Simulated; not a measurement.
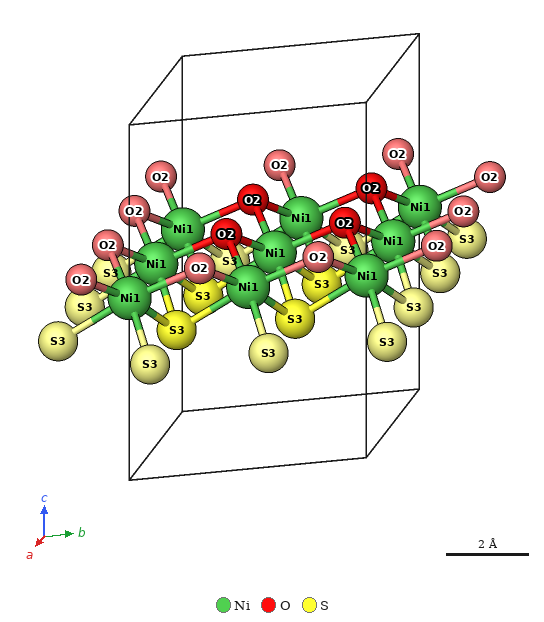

**Figure 1.** The structure (ball-and-stick view of the 2 × 2 repeat of the cell, with the vacuum cut short, seen slightly off an axis; neighbours outside the cell are drawn fainter; atoms are numbered from 1 in the order of the input). An atom can appear more than once, as a periodic image.

# Run report: NiSO, single-point calculation

System: NiSO (slab, 3 atoms in the cell).
Method: DFT, HSE06, plane waves, PAW (unnamed code).

The run did not end well. The geometry comes from this level: r2SCAN (a point of a series of strains). It belongs to a series of runs on one base structure; here: uniaxial_x strain +5.0%. Figures and captions count atoms from 1; the log counts them from 0 in places.

Output
```
Warning: output.stress: scf.convergence.dr2_threshold = 1e-7 eV (the SCF's general default) is looser than the 3e-10 eV advised for a printed stress (1e-10 eV for each atom of the cell: 3). What an SCF threshold leaves in a stress goes as its square root, and in the free energy as the threshold itself, and one threshold admits the most on a small cell: of the crystals measured, under no hybrid functional and no lock of the moments, on runs that ended without the residual-converged pass, on stresses that held no estimate of that error, the worst erred by over 100 MPa in a component at 1e-7 eV an atom and by under 5 at 1e-10. Set scf.convergence.dr2_threshold to 3e-10 eV or tighter. The threshold is an SCF's pass mark: one that does not reach it within its budget of iterations ends unconverged, or closes short of it on a stop that the run arms, and scf.convergence.dr2_threshold's page says what that costs each kind of run
Warning: output.stress: scf.exx.energy_threshold = 1e-6 eV is looser than the 3e-8 eV advised for a stress under a hybrid functional (1e-8 eV for each atom of the cell: 3). Every SCF of the exchange loop can meet its threshold on dr2 while the loop round them stops early: no threshold on dr2 bounds what that leaves in the stress. Set scf.exx.energy_threshold to 3e-8 eV or tighter. The threshold is the loop's pass mark: a loop that does not reach it within its budget of cycles ends unconverged, and scf.exx.energy_threshold's page has the law
scf.n_extra_bands = 4 over 15 filled bands (N_el = 30.0): the run solves 19 bands
Engine: dft, x86_64-unknown-linux-gnu
Pseudopotentials: kind: paw
Pseudopotential: Ni, paw, valence charge 18, recommended cutoff 420 eV (normal), Ni.paw
Pseudopotential: O, paw, valence charge 6, recommended cutoff 420 eV (normal), O.paw
Pseudopotential: S, paw, valence charge 6, recommended cutoff 420 eV (normal), S.paw
Functional definition: HSE06
  parameter a = 0.25
  parameter omega = 0.11/bohr
  exchange = pbe_x - a*pbe_x_sr(omega) + a*exact_x_sr(omega)
  correlation = pbe_c
davidson cushion auto → on  (no smearing: the cushion is to keep the highest requested band from converging to the state above it; pin scf.eigensolver.cushion to override)
Crystal: 3 atoms, lattice volume = 242.737 Å³
Basis set: ecut = 420 eV, 4733 PW (Γ), exchange–correlation on 48×48×400 points (8 copies of the dense FFT grid, shifted against one another)
Bands: 19, of which v1, the nominal top of the filled ones, is band 15 counted from 1 (14 counted from 0)
Symmetry: 2 space group operations
Space group: Cm (ITA 8), of the structure as read, at distance tolerance 6.2e-5 Å
k-points: 13 of 36 (time reversal used)
Non-local potential: Ni, projectors of the file, l = 0: 3, l = 1: 2, l = 2: 3, l = 3: 1
Non-local potential: O, projectors of the file, l = 0: 2, l = 1: 2, l = 2: 1
Non-local potential: S, projectors of the file, l = 0: 2, l = 1: 2, l = 2: 2
PAW form: soft (Blöchl's): semilocal exchange-correlation on the pseudo side does not see the compensation charge
PAW frozen core: Ni, regenerated for the run's functional, and the local potential with it (the file was generated under x = pbe(κ = 0.804, μ = 0.2195149727645171), c = pbe(β = 0.06672455060314922))
PAW frozen core: O, regenerated for the run's functional, and the local potential with it (the file was generated under x = pbe(κ = 0.804, μ = 0.2195149727645171), c = pbe(β = 0.06672455060314922))
PAW frozen core: S, regenerated for the run's functional, and the local potential with it (the file was generated under x = pbe(κ = 0.804, μ = 0.2195149727645171), c = pbe(β = 0.06672455060314922))
PAW one-centre angular grid: Ni, 590 points (default); XC on 96 Gauss nodes
PAW one-centre angular grid: O, 110 points (default); XC on 96 Gauss nodes
PAW one-centre angular grid: S, 110 points (default); XC on 64 Gauss nodes
Initial density: superposition of atomic densities (neutral atoms: chi_scale 0, normalization atom), corrected by the library's trained network
Initial wavefunctions: pseudopotential atomic-orbital guess
Functional: x = pbe(κ = 0.804, μ = 0.2195149727645171), c = pbe(β = 0.06672455060314922), warm-up for x = pbe(κ = 0.804, μ = 0.2195149727645171) + 0.25 (exact − pbe) at short range (hse, ω = 0.20786987370883472 Å⁻¹), c = pbe(β = 0.06672455060314922); HSE06 as pw.x's `hse` composes it (authors' and Libxc's form: `xc: wpbeh`)
SCF iter   1: F=—  HF=-7307.667532 eV  |F-HF|=—  |Δ(HF+E_count)|=         —  Δρ=3.41e-3  dr2=3.13e-2  ethr=1.77e-3  ⟨swp⟩=14.2  Hψ=1377  notcnv=0
preconditioner: auto → none  [insulator: Δε(μ)=0.377 eV  Ē_g=9.343 eV  n_scr=16 (ndim 8)  ℏωp=11.2 eV  f_vac=0.809]
SCF iter   2: F=—  HF=-7307.718038 eV  |F-HF|=—  |Δ(HF+E_count)|=   5.05e-2  Δρ=8.93e-3  dr2=6.74e-1  ethr=1.04e-4  ⟨swp⟩=4.8  Hψ=818  notcnv=0
SCF iter   3: F=—  HF=-7307.669930 eV  |F-HF|=—  |Δ(HF+E_count)|=   4.81e-2  Δρ=2.25e-3  dr2=3.85e-2  ethr=1.04e-4  ⟨swp⟩=4.3  Hψ=752  notcnv=0
SCF iter   4: F=—  HF=-7307.670275 eV  |F-HF|=—  |Δ(HF+E_count)|=   3.45e-4  Δρ=3.84e-3  dr2=2.87e-2  ethr=1.04e-4  ⟨swp⟩=3.0  Hψ=580  notcnv=0
iter 5 solved again at ethr=5.39e-7 eV; its pass at ethr=9.58e-5 eV (dr2=1.62e-4 eV) is discarded
SCF iter   5: F=—  HF=-7307.667772 eV  |F-HF|=—  |Δ(HF+E_count)|=   2.50e-3  Δρ=2.70e-4  dr2=1.89e-4  ethr=5.39e-7  ⟨swp⟩=4.9  Hψ=1381  notcnv=0  defer=2
SCF iter   6: F=—  HF=-7307.667965 eV  |F-HF|=—  |Δ(HF+E_count)|=   1.93e-4  Δρ=1.44e-4  dr2=8.51e-5  ethr=5.39e-7  ⟨swp⟩=4.2  Hψ=648  notcnv=0  defer=17
SCF iter   7: F=-7307.668001 eV  HF=-7307.667996 eV  |F-HF|=5.30e-6  |Δ(HF+E_count)|=   3.06e-5  Δρ=3.82e-5  dr2=2.60e-6  ethr=2.84e-7  ⟨swp⟩=3.5  Hψ=584  notcnv=0  defer=20
SCF 1 stopped early in 7 iterations: F = -7307.668001 eV  dr2 = 2.60e-6
  greatest PAW one-centre occupation: 1.000 electrons in one spin orbital (limit 2), on the Ni atom at site 0 (counted from 0), in its partial waves of l = 0
Initial density: handed on by an earlier stage of this run
Initial wavefunctions: those handed on with the density
Functional: x = pbe(κ = 0.804, μ = 0.2195149727645171) + 0.25 (exact − pbe) at short range (hse, ω = 0.20786987370883472 Å⁻¹), c = pbe(β = 0.06672455060314922); HSE06 as pw.x's `hse` composes it (authors' and Libxc's form: `xc: wpbeh`)
Exchange kernel: α = 0.2500, screened, ω = 0.2079 Å⁻¹, Wigner–Seitz truncation, v(0) = 1043.9695 eV·Å³, q-mesh 6×6×1, nearest image of the exchange supercell L = 18.52 Å, pair-density grid 15×15×144, without the augmentation charges, whose exchange is taken in its separable form by FFT convolution over the k-point mesh (sized by the pseudopotential files, 20×18×200 at the most)
Frozen-core exchange: fock
SCF iter   1: F=—  HF=-7305.606463 eV  |F-HF|=—  |Δ(HF+E_count)|=         —  Δρ=6.28e-3  dr2=2.22e-1  ethr=8.65e-8  ⟨swp⟩=14.8  Hψ=1961  notcnv=0
preconditioner: auto → none  [insulator: Δε(μ)=1.389 eV  Ē_g=11.261 eV  n_scr=16 (ndim 8)  ℏωp=11.2 eV  f_vac=0.811]
SCF iter   2: F=—  HF=-7305.591935 eV  |F-HF|=—  |Δ(HF+E_count)|=   1.45e-2  Δρ=7.60e-3  dr2=1.60e-1  ethr=8.65e-8  ⟨swp⟩=8.6  Hψ=1470  notcnv=0  defer=6
SCF iter   3: F=—  HF=-7305.583930 eV  |F-HF|=—  |Δ(HF+E_count)|=   8.01e-3  Δρ=5.31e-3  dr2=7.14e-2  ethr=8.65e-8  ⟨swp⟩=7.6  Hψ=1449  notcnv=0  defer=1
SCF iter   4: F=—  HF=-7305.577090 eV  |F-HF|=—  |Δ(HF+E_count)|=   6.84e-3  Δρ=1.43e-3  dr2=1.78e-2  ethr=8.65e-8  ⟨swp⟩=6.3  Hψ=1247  notcnv=0
SCF iter   5: F=—  HF=-7305.633132 eV  |F-HF|=—  |Δ(HF+E_count)|=   5.60e-2  Δρ=4.92e-3  dr2=5.39e-2  ethr=8.65e-8  ⟨swp⟩=7.9  Hψ=1511  notcnv=0  defer=3
SCF iter   6: F=—  HF=-7305.632642 eV  |F-HF|=—  |Δ(HF+E_count)|=   4.90e-4  Δρ=3.48e-3  dr2=2.42e-2  ethr=8.65e-8  ⟨swp⟩=6.9  Hψ=1295  notcnv=0  defer=2
SCF iter   7: F=—  HF=-7305.629645 eV  |F-HF|=—  |Δ(HF+E_count)|=   3.00e-3  Δρ=4.38e-4  dr2=6.22e-4  ethr=8.65e-8  ⟨swp⟩=7.5  Hψ=1334  notcnv=0  defer=3
SCF iter   8: F=—  HF=-7305.630182 eV  |F-HF|=—  |Δ(HF+E_count)|=   5.37e-4  Δρ=1.78e-4  dr2=2.01e-4  ethr=8.65e-8  ⟨swp⟩=5.2  Hψ=1026  notcnv=0  defer=14
SCF iter   9: F=—  HF=-7305.630203 eV  |F-HF|=—  |Δ(HF+E_count)|=   2.15e-5  Δρ=9.95e-5  dr2=8.87e-5  ethr=8.65e-8  ⟨swp⟩=3.9  Hψ=659  notcnv=0  defer=10
SCF iter  10: F=—  HF=-7305.630217 eV  |F-HF|=—  |Δ(HF+E_count)|=   1.37e-5  Δρ=9.49e-5  dr2=7.59e-5  ethr=8.65e-8  ⟨swp⟩=4.3  Hψ=750  notcnv=0  defer=1
SCF iter  11: F=—  HF=-7305.630210 eV  |F-HF|=—  |Δ(HF+E_count)|=   6.59e-6  Δρ=6.84e-5  dr2=2.97e-5  ethr=8.65e-8  ⟨swp⟩=3.6  Hψ=580  notcnv=0
SCF iter  12: F=-7305.630206 eV  HF=-7305.630207 eV  |F-HF|=6.55e-7  |Δ(HF+E_count)|=   3.54e-6  Δρ=1.87e-5  dr2=8.03e-7  ethr=8.65e-8  ⟨swp⟩=3.6  Hψ=582  notcnv=0
SCF 2 stopped early in 12 iterations: F = -7305.630206 eV  dr2 = 8.03e-7
  Residual-converged pass: ⟨swp⟩=6.0  Hψ=998  notcnv=0  max |occ|·‖R‖ = 6.1e-6 eV (tolerance 6.7e-6 eV)  dr2=7.41e-7  dr2_onsite=1.26e-7  max |Δocc| = 0.0e0
  greatest PAW one-centre occupation: 1.000 electrons in one spin orbital (limit 2), on the Ni atom at site 0 (counted from 0), in its partial waves of l = 1
hybrid outer 1: dexx = +7.185e-2 eV, tail = 1.80e-4 eV
Exchange kernel: α = 0.2500, screened, ω = 0.2079 Å⁻¹, Wigner–Seitz truncation, v(0) = 1043.9695 eV·Å³, q-mesh 6×6×1, nearest image of the exchange supercell L = 18.52 Å, pair-density grid 15×15×144, without the augmentation charges, whose exchange is taken in its separable form by FFT convolution over the k-point mesh (sized by the pseudopotential files, 20×18×200 at the most)
Frozen-core exchange: fock
SCF iter   1: F=—  HF=-7305.629854 eV  |F-HF|=—  |Δ(HF+E_count)|=         —  Δρ=6.33e-5  dr2=6.12e-6  ethr=2.99e-6  ⟨swp⟩=2.7  Hψ=562  notcnv=0
preconditioner: auto → none  [insulator: Δε(μ)=1.351 eV  Ē_g=11.295 eV  n_scr=16 (ndim 8)  ℏωp=11.2 eV  f_vac=0.812]
SCF iter   2: F=—  HF=-7305.629865 eV  |F-HF|=—  |Δ(HF+E_count)|=   1.12e-5  Δρ=1.43e-4  dr2=6.33e-5  ethr=1.89e-8  ⟨swp⟩=4.6  Hψ=982  notcnv=0
SCF iter   3: F=—  HF=-7305.629859 eV  |F-HF|=—  |Δ(HF+E_count)|=   5.64e-6  Δρ=2.67e-5  dr2=2.17e-6  ethr=1.89e-8  ⟨swp⟩=4.0  Hψ=752  notcnv=0
SCF iter   4: F=—  HF=-7305.629862 eV  |F-HF|=—  |Δ(HF+E_count)|=   2.52e-6  Δρ=7.05e-5  dr2=2.08e-5  ethr=6.93e-9  ⟨swp⟩=4.3  Hψ=785  notcnv=0  recentre
SCF iter   5: F=—  HF=-7305.629859 eV  |F-HF|=—  |Δ(HF+E_count)|=   2.82e-6  Δρ=1.00e-5  dr2=1.40e-7  ethr=6.93e-9  ⟨swp⟩=4.0  Hψ=716  notcnv=0
SCF iter   6: F=—  HF=-7305.629859 eV  |F-HF|=—  |Δ(HF+E_count)|=   1.99e-8  Δρ=1.48e-6  dr2=4.17e-9  ethr=4.51e-10  ⟨swp⟩=3.9  Hψ=646  notcnv=0
SCF iter   7: F=—  HF=-7305.629859 eV  |F-HF|=—  |Δ(HF+E_count)|=   5.10e-9  Δρ=1.26e-6  dr2=1.24e-9  ethr=6.53e-12  ⟨swp⟩=5.4  Hψ=994  notcnv=0  defer=2
SCF iter   8: F=-7305.629859 eV  HF=-7305.629859 eV  |F-HF|=2.82e-11  |Δ(HF+E_count)|=  1.61e-10  Δρ=3.90e-7  dr2=1.83e-10  ethr=3.22e-12  ⟨swp⟩=4.5  Hψ=685  notcnv=0  defer=8
SCF 3 converged in 8 iterations: F = -7305.629859 eV  dr2 = 1.83e-10
  Residual-converged pass: ⟨swp⟩=4.1  Hψ=760  notcnv=0  max |occ|·‖R‖ = 5.1e-7 eV (tolerance 5.1e-7 eV)  dr2=1.82e-10  dr2_onsite=1.50e-10  max |Δocc| = 0.0e0
hybrid outer 2: dexx = +2.579e-6 eV, tail = 1.83e-7 eV, Δε = 5.28e-3 eV (about 2.37e-4 eV left of the loop's levels), ΔF = 2.28e-2 eV/Å (tail 4.26e-3)
Exchange kernel: α = 0.2500, screened, ω = 0.2079 Å⁻¹, Wigner–Seitz truncation, v(0) = 1043.9695 eV·Å³, q-mesh 6×6×1, nearest image of the exchange supercell L = 18.52 Å, pair-density grid 15×15×144, without the augmentation charges, whose exchange is taken in its separable form by FFT convolution over the k-point mesh (sized by the pseudopotential files, 20×18×200 at the most)
Frozen-core exchange: fock
SCF iter   1: F=—  HF=-7305.629859 eV  |F-HF|=—  |Δ(HF+E_count)|=         —  Δρ=4.28e-6  dr2=4.36e-8  ethr=3.06e-9  ⟨swp⟩=2.9  Hψ=563  notcnv=0
preconditioner: auto → none  [insulator: Δε(μ)=1.350 eV  Ē_g=11.296 eV  n_scr=16 (ndim 8)  ℏωp=11.2 eV  f_vac=0.812]
SCF iter   2: F=—  HF=-7305.629859 eV  |F-HF|=—  |Δ(HF+E_count)|=   2.18e-8  Δρ=8.77e-6  dr2=1.64e-7  ethr=1.26e-10  ⟨swp⟩=4.2  Hψ=808  notcnv=0
SCF iter   3: F=—  HF=-7305.629859 eV  |F-HF|=—  |Δ(HF+E_count)|=   1.46e-8  Δρ=2.91e-6  dr2=2.25e-8  ethr=1.26e-10  ⟨swp⟩=3.3  Hψ=706  notcnv=0
SCF iter   4: F=—  HF=-7305.629859 eV  |F-HF|=—  |Δ(HF+E_count)|=  4.93e-10  Δρ=1.87e-6  dr2=1.73e-8  ethr=7.08e-11  ⟨swp⟩=3.0  Hψ=595  notcnv=0
SCF iter   5: F=-7305.629859 eV  HF=-7305.629859 eV  |F-HF|=1.55e-10  |Δ(HF+E_count)|=   2.44e-9  Δρ=3.86e-7  dr2=2.22e-10  ethr=5.55e-11  ⟨swp⟩=2.8  Hψ=562  notcnv=0
SCF 4 converged in 5 iterations: F = -7305.629859 eV  dr2 = 2.22e-10
  Residual-converged pass: ⟨swp⟩=5.0  Hψ=894  notcnv=0  max |occ|·‖R‖ = 4.3e-7 eV (tolerance 5.1e-7 eV)  dr2=2.18e-10  dr2_onsite=4.30e-11  max |Δocc| = 0.0e0
```

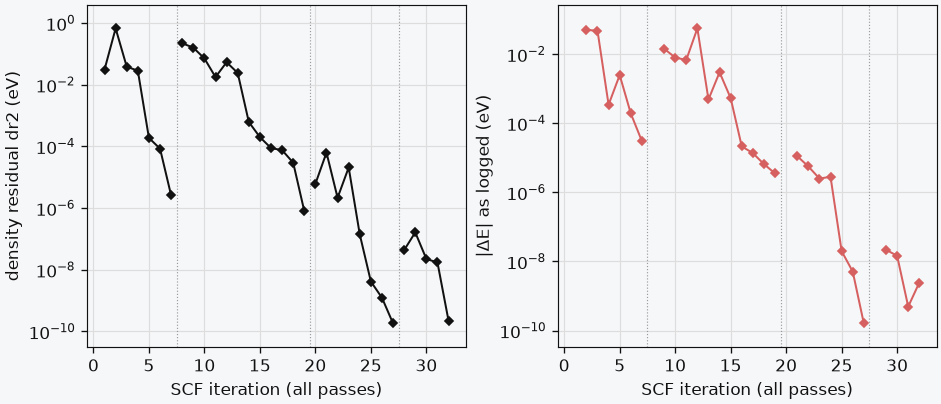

**Figure 2.** Convergence of the self-consistent field: density residual dr2 and size of the energy change against the SCF iteration. The run starts with a semilocal functional; after that each stretch between dotted lines is one SCF of the hybrid functional between two exact rebuilds of the exchange operator by the outer loop. Early passes are stopped at a loose threshold. The passes take 7, 12, 8 and 5 iterations.

```
hybrid outer 3: dexx = +9.256e-9 eV, tail = 5.77e-10 eV, Δε = 3.20e-4 eV (about 3.57e-5 eV left of the loop's levels), ΔF = 3.61e-4 eV/Å (tail 2.33e-4)
NSCF: frozen V_eff on 5 k-points
```

This output came from the following input.

The input
```yaml
crystal:
  lattice:
    - [3.200626, 0.0, 0.0]
    - [-1.600313, 2.6398318324, 0.0]
    - [0.0, 0.0, 28.7292417592]
  atoms:
    - { symbol: Ni, position: [0.0022058931, 0.0044117862, 0.3172429323] }
    - { symbol: O, position: [0.3354954604, 0.6709909209, 0.3472119417] }
    - { symbol: S, position: [0.6622986465, 0.3245972929, 0.2753541271] }
  periodic: [true, true, false]
kpoints:
  mp_grid: { grid: [6, 6, 1] }
  band_path:
    path:
      - [0.0, 0.0, 0.0]
      - [0.5, 0.0, 0.0]
      - [0.3333333333, 0.3333333333, 0.0]
      - [0.0, 0.25, 0.0]
      - [-0.119792, 0.276042, 0.0]
    npoints: 1
hamiltonian:
  xc: hse06
scf:
  occupations: { method: fixed }
  n_extra_bands: 4
output:
  forces: true
  stress: true
  eigenvalues: true
```

Run as:
```bash
dft run input.yaml --threads 4 --pin off --max-ram 5529MiB --backend cpu --events-out ev --progress --plain --runs-dir out
```

What the run reported

| quantity | value |
| --- | --- |
| outcome | stopped at the time limit |
| hardware | 4 threads of AMD EPYC (Zen 3), 189 GiB of memory available, shared host |
| wall time | 7.7 min (CPU time 21 min) |
| peak memory | 1.9 GiB |

Diagnosis

The run was cut off by its time limit, so the output is incomplete. The program warns: the exchange loop's threshold is looser than advised for the stress; the SCF threshold is looser than advised for the printed stress.
